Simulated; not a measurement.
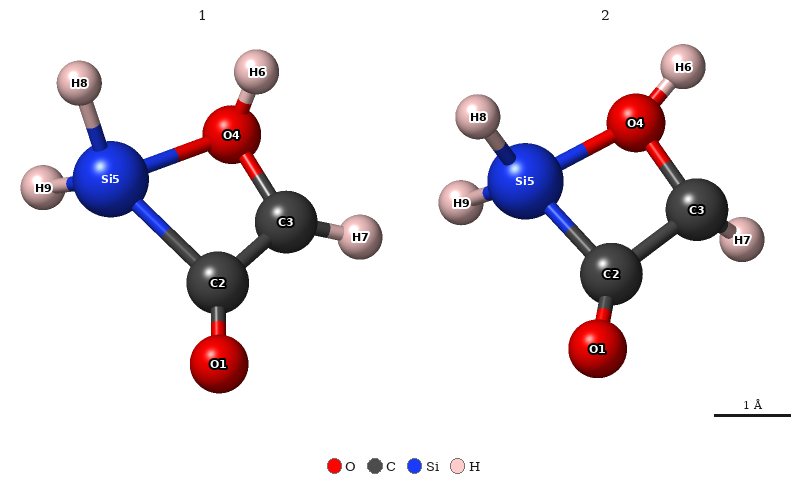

Two geometries of C₂H₄O₂Si, drawn at one scale. One is the start of a relaxation, the other its converged end. Style: ball-and-stick. Shown at a tilt.

Method: UKS PBE-D4/def2-SVP. (collinear spin; force threshold 0.02 eV/Å; at most 50 steps)

Q: Which geometry has the lower energy?

A: Structure 1 is the relaxed one. The run was meant to prepare an end point of a later path (hydrogen shift) calculation, from a guessed geometry; whether the relaxed structure still is that end point isn't judged here. After 8 accepted moves (10 points after the start) the energy has fallen by 33.4 kcal/mol. Largest force component: 5 eV/Å at the start, 0.016 eV/Å at the end. The line search rejected the trial steps at points 6, 8 of the run, counted from 0. The atom that moves furthest after the best rigid fit is H8 (0.52 Å). By element the largest moves are H 0.52 Å, O 0.39 Å, C 0.24 Å, Si 0.17 Å. Among the contacts that change: C2–Si5 1.769 → 2.041 Å, O4–Si5 1.739 → 1.890 Å, C2–C3 1.529 → 1.394 Å, O1–C2 1.172 → 1.220 Å. Bond angles that change, for instance: Si5–O4–H6 157.1° → 112.8°, C2–C3–H7 118.3° → 132.6°, C2–Si5–H8 118.6° → 130.8°. Cost: 31 s on 2 threads of Intel(R) Xeon(R) Platinum 8259CL CPU @ 2.50GHz (Skylake/Cascade Lake), with other jobs on the host, peak memory 0.18 GiB.
